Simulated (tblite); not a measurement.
# Run report: C₇H₁₄SSi, geometry relaxation (part 1 of 4)

- system: C₇H₁₄SSi
- method: GFN2-xTB geometry optimisation, gas phase (tblite 0.8.0)

It belongs to a series of runs on one base structure; here: constitutional isomer.

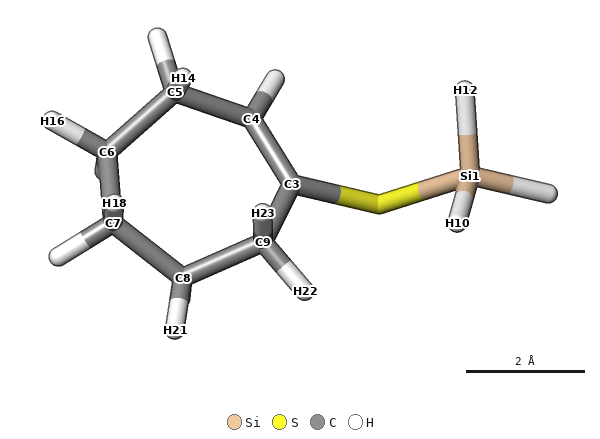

The starting structure (stick view, seen at a tilt; atoms are numbered from 1 in the order of the input). Bond lengths as drawn: C–C 1.35 to 1.54 Å, C–H 1.09 to 1.11 Å, C–S 1.74 Å, H–Si 1.47 to 1.49 Å and S–Si 2.17 Å.

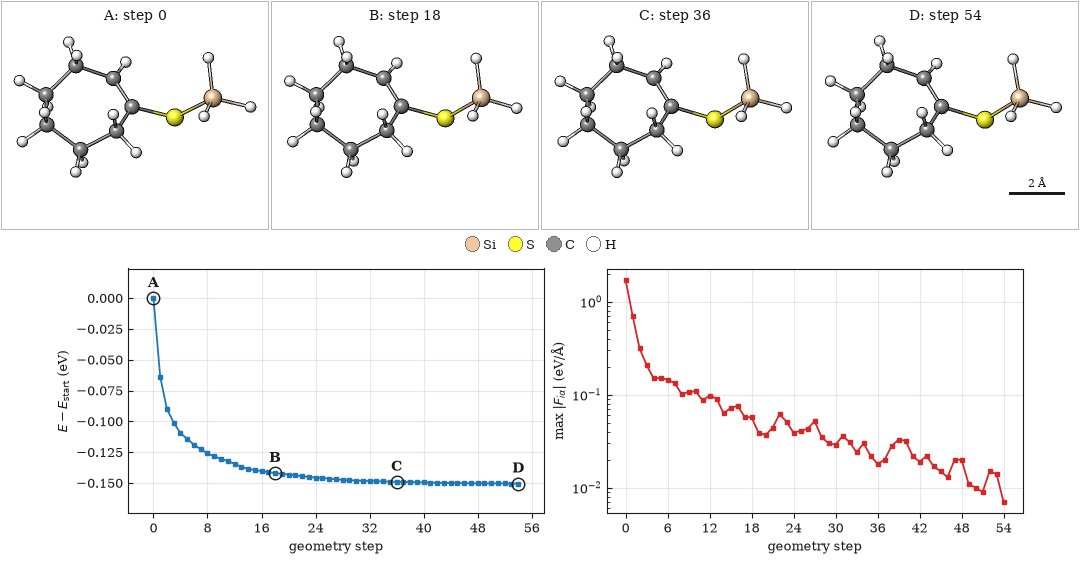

Frames of the relaxation (ball-and-stick view, seen at a tilt) above the curves, on which the letters mark them (steps are counted from 0).

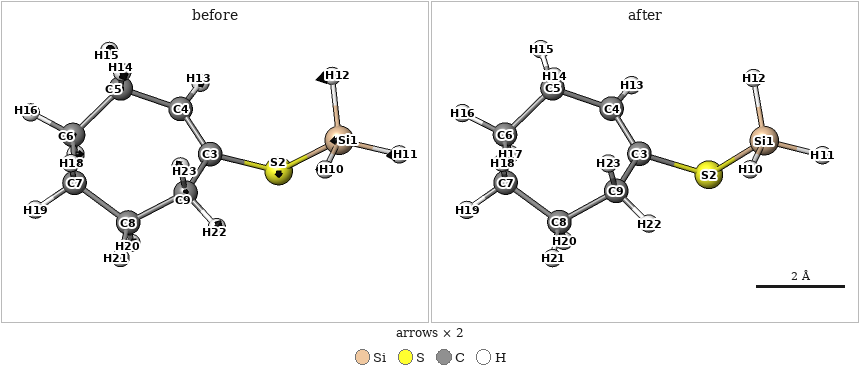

Before (left) and after (right) the relaxation, at one scale (ball-and-stick view, seen at a tilt). The black arrows give the displacements, magnified 2 times. The largest move after the best rigid fit is that of H12, 0.21 Å. Largest moves by element: H 0.21 Å, Si 0.11 Å, S 0.09 Å, C 0.05 Å. Distances before and after: S2–C3 1.743 → 1.792 Å, Si1–H12 1.490 → 1.458 Å, Si1–S2 2.170 → 2.140 Å, C3–C4 1.352 → 1.325 Å. Among the angles that change: S2–Si1–H11 109.0° → 103.0°, Si1–S2–C3 103.7° → 99.1°, H11–Si1–H12 110.4° → 113.8°. After 54 geometry steps the energy has fallen by 0.150 eV. The largest force component goes from 1.7 to 0.007 eV/Å. (Atoms are counted from 1 in the order of the input.)

The input that produced these results follows, with the program's output.

### Input file
```
{"job": {"kind": "relax", "xc": "GFN2-xTB", "basis": "xTB"}, "charge": 0, "multiplicity": 1}
Si     3.779200     0.601200     0.570200
S      2.261700     1.282700    -0.823500
C      0.796100     0.549700    -0.229600
C     -0.100800     1.347300     0.392400
C     -1.425400     0.896700     0.954500
C     -2.376000     0.320900    -0.105400
C     -2.009100    -1.087700    -0.560800
C     -0.696300    -1.192700    -1.335700
C      0.555500    -0.917000    -0.507600
H      3.779000    -0.882600     0.584400
H      5.092800     1.115000     0.139400
H      3.445000     1.106700     1.931400
H      0.125000     2.395300     0.562600
H     -1.268300     0.190300     1.768500
H     -1.910700     1.787200     1.392500
H     -3.380500     0.286500     0.344300
H     -2.430900     0.992800    -0.967900
H     -1.979400    -1.767600     0.310000
H     -2.820700    -1.453800    -1.194100
H     -0.730700    -0.540900    -2.213300
H     -0.631600    -2.217600    -1.716700
H      1.403100    -1.330100    -1.056000
H      0.518400    -1.455200     0.453400
```

The first line tells a small driver script what to run in tblite; the rest is the geometry in Å.

Run as:
```bash
OMP_NUM_THREADS=1 python <driver script> task.json out
```

### What the program printed
```
step      E/eV     max force
  0    -737.94159    1.965
  1    -738.00536    1.141
  2    -738.03153    0.322
  3    -738.04258    0.228
  4    -738.05116    0.186
  5    -738.05564    0.161
  6    -738.06058    0.148
  7    -738.06409    0.153
  8    -738.06752    0.131
  9    -738.06999    0.110
 10    -738.07192    0.111
 11    -738.07375    0.091
 12    -738.07599    0.112
 13    -738.07831    0.104
 14    -738.08005    0.067
 15    -738.08111    0.088
 16    -738.08192    0.090
 17    -738.08271    0.068
 18    -738.08347    0.072
 19    -738.08409    0.049
 20    -738.08467    0.050
 21    -738.08531    0.055
 22    -738.08603    0.073
 23    -738.08665    0.064
 24    -738.08710    0.049
 25    -738.08750    0.049
 26    -738.08798    0.050
 27    -738.08853    0.061
 28    -738.08900    0.046
 29    -738.08933    0.034
 30    -738.08957    0.031
 31    -738.08979    0.038
 32    -738.08998    0.033
 33    -738.09015    0.027
 34    -738.09031    0.030
 35    -738.09046    0.022
 36    -738.09058    0.021
 37    -738.09068    0.022
 38    -738.09080    0.028
 39    -738.09096    0.034
 40    -738.09113    0.034
 41    -738.09128    0.026
 42    -738.09139    0.022
 43    -738.09149    0.023
 44    -738.09157    0.022
 45    -738.09163    0.019
 46    -738.09169    0.022
 47    -738.09175    0.023
 48    -738.09181    0.020
 49    -738.09186    0.014
 50    -738.09189    0.012
 51    -738.09191    0.011
 52    -738.09194    0.015
 53    -738.09198    0.014
 54    -738.09200    0.009
```

### Trajectory as extended XYZ (Å, eV, eV/Å), 35 of the 55 frames kept, from step=0 to step=54
```
23
Properties=species:S:1:pos:R:3:forces:R:3 step=0 energy=-737.94159
Si    3.7792    0.6012    0.5702    0.0410  -0.1700   0.3800
S     2.2617    1.2827   -0.8235    1.1390   0.2850  -0.2510
C     0.7961    0.5497   -0.2296   -1.7330   0.2300   0.8980
C    -0.1008    1.3473    0.3924    0.5600  -0.7570  -0.2250
C    -1.4254    0.8967    0.9545   -0.0320   0.6840  -0.2780
C    -2.3760    0.3209   -0.1054   -0.1380  -0.0570   0.3430
C    -2.0091   -1.0877   -0.5608   -0.0990  -0.2020   0.2260
C    -0.6963   -1.1927   -1.3357   -0.2960  -0.1980  -0.0450
C     0.5555   -0.9170   -0.5076    0.2680   0.1800   0.2170
H     3.7790   -0.8826    0.5844   -0.0490   0.4220  -0.0340
H     5.0928    1.1150    0.1394   -0.5110  -0.0710  -0.0430
H     3.4450    1.1067    1.9314    0.0380  -0.1650  -0.5090
H     0.1250    2.3953    0.5626    0.1570  -0.2070  -0.1830
H    -1.2683    0.1903    1.7685   -0.0010  -0.2300  -0.0560
H    -1.9107    1.7872    1.3925    0.1350  -0.3080  -0.1040
H    -3.3805    0.2865    0.3443    0.1720  -0.0280  -0.1360
H    -2.4309    0.9928   -0.9679    0.1300  -0.0620   0.1040
H    -1.9794   -1.7676    0.3100    0.1070   0.2990  -0.1940
H    -2.8207   -1.4538   -1.1941    0.0180  -0.0060  -0.1160
H    -0.7307   -0.5409   -2.2133    0.0740   0.1070   0.1570
H    -0.6316   -2.2176   -1.7167    0.0600   0.0070   0.0390
H     1.4031   -1.3301   -1.0560    0.1480   0.1420  -0.0250
H     0.5184   -1.4552    0.4534   -0.1870   0.1040  -0.1660
23
Properties=species:S:1:pos:R:3:forces:R:3 step=2 energy=-738.03153
Si    3.7798    0.5966    0.5804   -0.0310  -0.0450   0.0560
S     2.2913    1.2884   -0.8282    0.1760  -0.1230   0.1290
C     0.7664    0.5449   -0.2164    0.1120   0.1770  -0.0130
C    -0.1001    1.3415    0.3972    0.0090  -0.0940   0.0510
C    -1.4249    0.9101    0.9483   -0.0670  -0.1670   0.1110
C    -2.3779    0.3200   -0.0976    0.0900  -0.0010  -0.0370
C    -2.0123   -1.0916   -0.5561   -0.0490   0.0850  -0.0640
C    -0.7028   -1.1973   -1.3354    0.0310   0.0170   0.0830
C     0.5601   -0.9118   -0.5027   -0.1110  -0.0880  -0.0960
H     3.7774   -0.8705    0.5834   -0.0440   0.1380  -0.0150
H     5.0770    1.1129    0.1379   -0.3150  -0.0200  -0.0640
H     3.4458    1.1020    1.9167   -0.0360  -0.0500  -0.1670
H     0.1302    2.3862    0.5561    0.1810  -0.0670  -0.1340
H    -1.2688    0.1857    1.7640   -0.0340   0.0250  -0.2420
H    -1.9075    1.7808    1.3902   -0.0350   0.0700   0.0390
H    -3.3771    0.2856    0.3412   -0.0450  -0.0200   0.0140
H    -2.4270    0.9900   -0.9640    0.0880  -0.0930   0.1010
H    -1.9760   -1.7601    0.3062    0.0750   0.0330   0.0900
H    -2.8202   -1.4539   -1.1973   -0.0020  -0.0020  -0.0460
H    -0.7287   -0.5376   -2.2081    0.0270   0.0620   0.1530
H    -0.6297   -2.2182   -1.7158    0.0420  -0.0590   0.0120
H     1.4078   -1.3243   -1.0563    0.0740   0.2220   0.0420
H     0.5126   -1.4527    0.4492   -0.1330  -0.0020  -0.0060
23
Properties=species:S:1:pos:R:3:forces:R:3 step=3 energy=-738.04258
Si    3.7793    0.5949    0.5833   -0.0550  -0.0240  -0.0220
S     2.2999    1.2870   -0.8265   -0.0030  -0.1430   0.1330
C     0.7650    0.5456   -0.2156    0.1560   0.1630  -0.0310
C    -0.1018    1.3407    0.4005    0.1230  -0.1460  -0.0510
C    -1.4258    0.9091    0.9493   -0.0780  -0.0620   0.0480
C    -2.3765    0.3199   -0.0970    0.0030  -0.0300  -0.0060
C    -2.0139   -1.0906   -0.5565    0.0150   0.0260  -0.0260
C    -0.7034   -1.1977   -1.3337    0.0300  -0.0030   0.0150
C     0.5586   -0.9123   -0.5036   -0.0630  -0.0150  -0.0410
H     3.7763   -0.8656    0.5829   -0.0400   0.0150  -0.0070
H     5.0681    1.1122    0.1364   -0.2090   0.0140  -0.0860
H     3.4452    1.1002    1.9108   -0.0660  -0.0030  -0.0280
H     0.1345    2.3828    0.5523    0.1580   0.0120  -0.0900
H    -1.2696    0.1855    1.7585   -0.0200  -0.0630  -0.1130
H    -1.9076    1.7811    1.3905   -0.0390   0.0520   0.0430
H    -3.3773    0.2851    0.3410   -0.0170  -0.0130   0.0050
H    -2.4246    0.9877   -0.9613    0.0790  -0.0300   0.0300
H    -1.9740   -1.7581    0.3072    0.0490   0.0310   0.0720
H    -2.8201   -1.4539   -1.1988   -0.0090   0.0020  -0.0330
H    -0.7278   -0.5358   -2.2042    0.0190   0.0550   0.1250
H    -0.6285   -2.2195   -1.7154    0.0260  -0.0180   0.0230
H     1.4101   -1.3189   -1.0556    0.0520   0.1920   0.0380
H     0.5091   -1.4522    0.4484   -0.1100  -0.0130   0.0030
23
Properties=species:S:1:pos:R:3:forces:R:3 step=5 energy=-738.05564
Si    3.7754    0.5913    0.5860   -0.0710  -0.0280  -0.0090
S     2.3098    1.2792   -0.8194   -0.1420  -0.0440  -0.0170
C     0.7701    0.5489   -0.2168    0.0220  -0.0530   0.0090
C    -0.0992    1.3361    0.4034    0.0930   0.0050  -0.0680
C    -1.4290    0.9080    0.9504    0.0580   0.0500  -0.0420
C    -2.3761    0.3182   -0.0957   -0.0350  -0.0080  -0.0130
C    -2.0145   -1.0902   -0.5569    0.0410  -0.0520   0.0280
C    -0.7032   -1.1989   -1.3316    0.0250   0.0110  -0.0140
C     0.5559   -0.9110   -0.5046    0.0530   0.0570   0.0550
H     3.7728   -0.8608    0.5821   -0.0320  -0.1520   0.0080
H     5.0480    1.1128    0.1293   -0.0270   0.0730  -0.1280
H     3.4406    1.0984    1.9038   -0.0930   0.0430   0.1240
H     0.1473    2.3782    0.5432    0.0780   0.0180  -0.0250
H    -1.2714    0.1800    1.7484   -0.0070  -0.1170   0.0370
H    -1.9091    1.7828    1.3928   -0.0020  -0.0170   0.0220
H    -3.3781    0.2838    0.3405   -0.0100  -0.0070  -0.0060
H    -2.4176    0.9844   -0.9576    0.0390   0.0370  -0.0550
H    -1.9693   -1.7534    0.3111    0.0070   0.0130   0.0260
H    -2.8201   -1.4538   -1.2019    0.0190   0.0030   0.0200
H    -0.7257   -0.5305   -2.1940    0.0000   0.0570   0.0160
H    -0.6259   -2.2213   -1.7136    0.0130   0.0260   0.0160
H     1.4155   -1.3031   -1.0529    0.0220   0.0840   0.0220
H     0.4992   -1.4520    0.4470   -0.0500   0.0020  -0.0050
23
Properties=species:S:1:pos:R:3:forces:R:3 step=6 energy=-738.06058
Si    3.7714    0.5889    0.5868   -0.0440  -0.0410   0.0480
S     2.3092    1.2742   -0.8166   -0.0970   0.0280  -0.1080
C     0.7741    0.5489   -0.2174   -0.0790  -0.1030   0.0530
C    -0.0954    1.3345    0.4026   -0.0120   0.0770  -0.0140
C    -1.4286    0.9084    0.9499    0.0930   0.0240  -0.0260
C    -2.3767    0.3173   -0.0959    0.0090   0.0230  -0.0160
C    -2.0136   -1.0914   -0.5565    0.0280  -0.0200   0.0360
C    -0.7021   -1.1988   -1.3309    0.0240   0.0300   0.0010
C     0.5560   -0.9090   -0.5036    0.0470   0.0130   0.0530
H     3.7702   -0.8635    0.5820   -0.0280  -0.1450   0.0150
H     5.0383    1.1153    0.1221   -0.0110   0.0710  -0.1210
H     3.4356    1.0989    1.9047   -0.0810   0.0270   0.1010
H     0.1554    2.3768    0.5384    0.0430   0.0100  -0.0040
H    -1.2724    0.1741    1.7449   -0.0020  -0.0560   0.0190
H    -1.9099    1.7834    1.3946    0.0390  -0.0620   0.0000
H    -3.3789    0.2829    0.3402    0.0030   0.0000  -0.0180
H    -2.4134    0.9840   -0.9576    0.0110   0.0330  -0.0610
H    -1.9670   -1.7512    0.3139   -0.0040  -0.0070   0.0140
H    -2.8195   -1.4537   -1.2025    0.0330  -0.0100   0.0400
H    -0.7249   -0.5264   -2.1890   -0.0060   0.0480  -0.0260
H    -0.6244   -2.2214   -1.7124    0.0190   0.0400   0.0030
H     1.4185   -1.2935   -1.0510    0.0260   0.0140   0.0110
H     0.4933   -1.4519    0.4463   -0.0120   0.0060   0.0030
23
Properties=species:S:1:pos:R:3:forces:R:3 step=8 energy=-738.06752
Si    3.7635    0.5832    0.5906   -0.0080  -0.0290   0.0460
S     2.3034    1.2684   -0.8187    0.0160   0.0420  -0.1020
C     0.7753    0.5454   -0.2150   -0.0860  -0.0110   0.0530
C    -0.0911    1.3358    0.4008   -0.0990   0.0690   0.0520
C    -1.4239    0.9086    0.9488    0.0140  -0.0450   0.0160
C    -2.3759    0.3177   -0.0974    0.0650   0.0450  -0.0160
C    -2.0108   -1.0930   -0.5542    0.0140   0.0500   0.0180
C    -0.6990   -1.1966   -1.3297    0.0050   0.0380   0.0080
C     0.5579   -0.9070   -0.5002   -0.0100  -0.0610   0.0020
H     3.7649   -0.8748    0.5829   -0.0230  -0.0270   0.0270
H     5.0227    1.1227    0.1052   -0.0790   0.0180  -0.0570
H     3.4239    1.1008    1.9109   -0.0460  -0.0250  -0.0050
H     0.1694    2.3761    0.5315   -0.0100   0.0250   0.0170
H    -1.2738    0.1639    1.7398    0.0250   0.0430  -0.0330
H    -1.9085    1.7805    1.3971    0.0670  -0.0710   0.0000
H    -3.3795    0.2821    0.3386    0.0510   0.0250  -0.0380
H    -2.4069    0.9848   -0.9608   -0.0170  -0.0030  -0.0270
H    -1.9639   -1.7488    0.3190   -0.0040  -0.0180   0.0000
H    -2.8166   -1.4543   -1.2010    0.0410  -0.0290   0.0500
H    -0.7240   -0.5180   -2.1832   -0.0050   0.0120  -0.0340
H    -0.6209   -2.2191   -1.7107    0.0260   0.0500  -0.0250
H     1.4244   -1.2795   -1.0474    0.0230  -0.0760   0.0110
H     0.4847   -1.4519    0.4461    0.0420  -0.0210   0.0370
23
Properties=species:S:1:pos:R:3:forces:R:3 step=10 energy=-738.07192
Si    3.7575    0.5780    0.5947   -0.0380   0.0010  -0.0350
S     2.2994    1.2665   -0.8255    0.0240  -0.0310   0.0210
C     0.7713    0.5434   -0.2104    0.0270   0.0630  -0.0190
C    -0.0923    1.3397    0.4017    0.0040  -0.0120   0.0200
C    -1.4205    0.9068    0.9486   -0.0380  -0.0180   0.0110
C    -2.3722    0.3204   -0.0994    0.0290   0.0070  -0.0190
C    -2.0076   -1.0914   -0.5516    0.0170   0.0240  -0.0060
C    -0.6968   -1.1931   -1.3289    0.0010   0.0110  -0.0020
C     0.5589   -0.9087   -0.4975   -0.0100  -0.0090   0.0040
H     3.7600   -0.8840    0.5853   -0.0200   0.0570   0.0320
H     5.0079    1.1285    0.0909   -0.1090  -0.0200  -0.0060
H     3.4133    1.1005    1.9152   -0.0250  -0.0510  -0.0610
H     0.1771    2.3780    0.5286   -0.0560   0.0300   0.0260
H    -1.2727    0.1592    1.7356    0.0460   0.0200  -0.0130
H    -1.9039    1.7746    1.3993    0.0110   0.0030   0.0460
H    -3.3764    0.2834    0.3351    0.0480   0.0410  -0.0320
H    -2.4038    0.9855   -0.9649   -0.0030  -0.0090  -0.0050
H    -1.9623   -1.7482    0.3219    0.0140   0.0110  -0.0090
H    -2.8122   -1.4565   -1.1968    0.0200  -0.0220   0.0300
H    -0.7237   -0.5120   -2.1817    0.0070  -0.0070  -0.0020
H    -0.6171   -2.2142   -1.7114    0.0130   0.0300  -0.0440
H     1.4292   -1.2759   -1.0442   -0.0140  -0.0830   0.0330
H     0.4822   -1.4535    0.4485    0.0520  -0.0350   0.0290
23
Properties=species:S:1:pos:R:3:forces:R:3 step=11 energy=-738.07375
Si    3.7541    0.5759    0.5956   -0.0590   0.0100  -0.0610
S     2.2986    1.2654   -0.8283    0.0030  -0.0490   0.0550
C     0.7698    0.5439   -0.2088    0.0630   0.0490  -0.0430
C    -0.0933    1.3414    0.4028    0.0600  -0.0350  -0.0080
C    -1.4199    0.9057    0.9487   -0.0190   0.0190   0.0020
C    -2.3698    0.3219   -0.1007    0.0020  -0.0120  -0.0160
C    -2.0058   -1.0901   -0.5505    0.0180  -0.0100  -0.0140
C    -0.6959   -1.1913   -1.3287    0.0120  -0.0040  -0.0050
C     0.5592   -0.9097   -0.4961    0.0070   0.0270   0.0190
H     3.7575   -0.8862    0.5873   -0.0190   0.0610   0.0310
H     4.9992    1.1304    0.0850   -0.0870  -0.0220   0.0030
H     3.4083    1.0989    1.9152   -0.0230  -0.0490  -0.0580
H     0.1783    2.3796    0.5283   -0.0720   0.0210   0.0280
H    -1.2709    0.1581    1.7337    0.0460  -0.0120   0.0090
H    -1.9014    1.7719    1.4014   -0.0220   0.0340   0.0630
H    -3.3737    0.2851    0.3326    0.0200   0.0400  -0.0190
H    -2.4028    0.9855   -0.9668    0.0130   0.0000  -0.0070
H    -1.9614   -1.7477    0.3227    0.0260   0.0260  -0.0060
H    -2.8098   -1.4581   -1.1941    0.0020  -0.0140   0.0120
H    -0.7234   -0.5099   -2.1815    0.0140  -0.0040   0.0110
H    -0.6152   -2.2113   -1.7130    0.0040   0.0130  -0.0460
H     1.4307   -1.2772   -1.0421   -0.0340  -0.0660   0.0410
H     0.4829   -1.4552    0.4503    0.0440  -0.0230   0.0090
23
Properties=species:S:1:pos:R:3:forces:R:3 step=13 energy=-738.07831
Si    3.7412    0.5707    0.5947   -0.0620   0.0140  -0.0570
S     2.2967    1.2598   -0.8328   -0.0350  -0.0130   0.0200
C     0.7697    0.5465   -0.2073    0.0570  -0.0320  -0.0350
C    -0.0924    1.3444    0.4056    0.0910  -0.0320  -0.0400
C    -1.4181    0.9045    0.9492    0.0490   0.0670   0.0030
C    -2.3633    0.3250   -0.1049   -0.0310  -0.0170   0.0100
C    -2.0003   -1.0877   -0.5487    0.0050  -0.0540  -0.0190
C    -0.6924   -1.1871   -1.3281    0.0310  -0.0300  -0.0060
C     0.5606   -0.9105   -0.4911    0.0290   0.0440   0.0270
H     3.7495   -0.8888    0.5943   -0.0160   0.0100   0.0220
H     4.9711    1.1341    0.0692    0.0070  -0.0060   0.0040
H     3.3935    1.0918    1.9118   -0.0300  -0.0250  -0.0160
H     0.1773    2.3843    0.5290   -0.0760  -0.0090   0.0190
H    -1.2636    0.1539    1.7289    0.0260  -0.0460   0.0260
H    -1.8967    1.7671    1.4106   -0.0530   0.0430   0.0520
H    -3.3663    0.2919    0.3254   -0.0550   0.0220   0.0120
H    -2.3987    0.9859   -0.9724    0.0540   0.0170  -0.0110
H    -1.9567   -1.7446    0.3249    0.0520   0.0390   0.0160
H    -2.8036   -1.4630   -1.1868   -0.0340   0.0010  -0.0340
H    -0.7216   -0.5040   -2.1798    0.0320   0.0150   0.0340
H    -0.6100   -2.2032   -1.7200   -0.0060  -0.0250  -0.0350
H     1.4326   -1.2841   -1.0338   -0.0420  -0.0170   0.0340
H     0.4869   -1.4601    0.4550    0.0060   0.0320  -0.0250
```

The GFN2-xTB geometry optimisation behind this (23 atoms in its input) needed 0.96 s of wall time on one thread of Arm Neoverse N1, with a peak memory of 0.18 GiB. The host was shared, so the time is rough.
